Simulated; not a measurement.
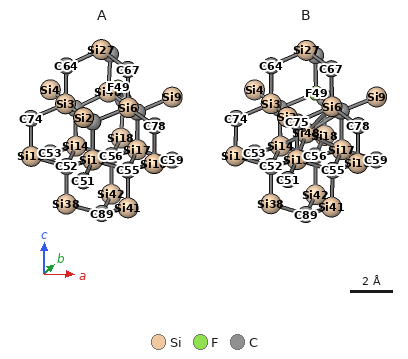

Two geometries of a defect cell of composition Si$_{48}$FC$_{48}$ (cell charge +1), drawn at one scale. One is the start of a relaxation, the other its converged end. Style: ball-and-stick. Shown: the atoms within 4.2 Å of the atom that moves most (axes of the cell of the calculation (origin shifted)), slightly off an axis.

Theory: DFT, PBEsol, PAW, plane waves. Settings: plane-wave cutoff 420 eV; k-point mesh 1 × 1 × 1; mesh shifted by (0.25, 0.25, 0.25); no spin polarisation; atoms relaxed in a fixed cell; force threshold 0.03 eV/Å; at most 80 steps.

> Which geometry has the lower energy?

Structure A is the relaxed one. The atom that moves furthest is a Si atom (2.14 Å along [0 2 3]). Largest moves by element: Si 2.14 Å, F 1.05 Å, C 0.51 Å. The lattice vectors keep their values. Some distances before and after: C–Si 3.904 → 1.855 Å, Si–Si 1.996 → 4.044 Å, C–Si 2.359 → 4.238 Å, C–Si 2.402 → 4.239 Å. New bonds form: C–Si (3.90 → 1.86 Å), F–Si (2.41 → 1.66 Å). Bonds break: C–Si (1.99 → 3.09 Å), Si–Si (2.00 → 4.04 Å), Si–Si (2.01 → 3.14 Å), Si–Si (2.05 → 3.14 Å). Among the angles between lasting bonds that change: Si–C–Si 171.4° → 115.1°, Si–C–Si 169.8° → 114.8°, Si–C–Si 61.7° → 115.1°. Over 15 geometry steps the energy falls by 15.450 eV per cell of the calculation. The largest force component goes from 8.7 to 0.03 eV/Å.

Limits of the set-up: the cell is charged, on a uniform background, and energies carry no finite-size correction.

Timing: the PBEsol relaxation behind this (97 atoms in its input) took 2.9 min of wall time on 7 threads of Arm Neoverse V2. The command was `dft run in.yaml --threads 7 --pin off --max-ram 13300MiB --runs-dir r --events-out ev --progress --plain`. The host was shared, and the program was a development build.
